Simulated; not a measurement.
**BNH5: single-point calculation**

BNH5, multiplicity 2, computed with HF/def2-TZVPP, UHF.

The geometry was optimised with B3LYP/def2-SVP.

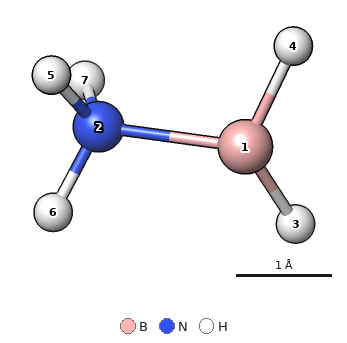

The input geometry (ball-and-stick view, seen at a tilt; atoms are numbered from 1 in the order of the input). Bond lengths as drawn: B–H 1.21 Å, B–N 1.62 Å and H–N 1.02 to 1.03 Å.

## Input
```yaml
crystal:
  periodic: [false, false, false]
  atoms:
    - symbol: B
      position_ang: [-0.267760, 0.167043, -0.751045]
    - symbol: "N"
      position_ang: [0.185373, -0.276294, 0.735029]
    - symbol: H
      position_ang: [-0.008951, -0.705157, -1.550035]
    - symbol: H
      position_ang: [-1.329810, 0.747369, -0.713948]
    - symbol: H
      position_ang: [0.135914, 0.517879, 1.377764]
    - symbol: H
      position_ang: [1.154747, -0.602751, 0.732774]
    - symbol: H
      position_ang: [-0.381713, -1.031889, 1.152061]
basis:
  gaussian: {orbitals: def2-TZVPP}
magnetization: {spin_polarized: true, initial_magnetization: 1}
hamiltonian: {xc: hf}
```

Run as:
```bash
dft run in.yaml --threads 1 --pin off --max-ram 3480MiB --events-out events.jsonl --progress --plain --runs-dir runs
```

## What the program printed
```
Functional definition: HF
  name "HF"
  exchange = exact_x
  correlation = 0
702 factors; their error is unknown
mean field evaluation 1: about -2229.7525 eV, gradient 1.9e1 eV
mean field evaluation 2: about -2231.5097 eV, gradient 7.3e0 eV
mean field evaluation 4: about -2231.8129 eV, gradient 6.6e-1 eV
mean field evaluation 8: about -2231.8197 eV, gradient 1.3e-1 eV
mean field -2231.84525339 eV, -82.0188002630 hartree, gradient 1.2e-5 eV, S^2 0.757192; 0 other end points of the search recorded, 0 dependent functions left out
reference -2231.84525339 eV, -82.0188002630 hartree; 9, 8 occupied and 123, 124 virtual orbitals, 702 factors
Total energy: -2231.84525339 eV, -82.0188002630 hartree
```

## Key numbers

```csv
quantity,value
outcome,converged
total energy,−82.018800 hartree
basis functions,132
⟨S²⟩,0.757
SCF solution under orbital rotations,stable
hardware,"1 thread of Arm Neoverse V2, 24 GiB of memory available, shared host"
wall time,0.66 s
peak memory,0.16 GiB
```
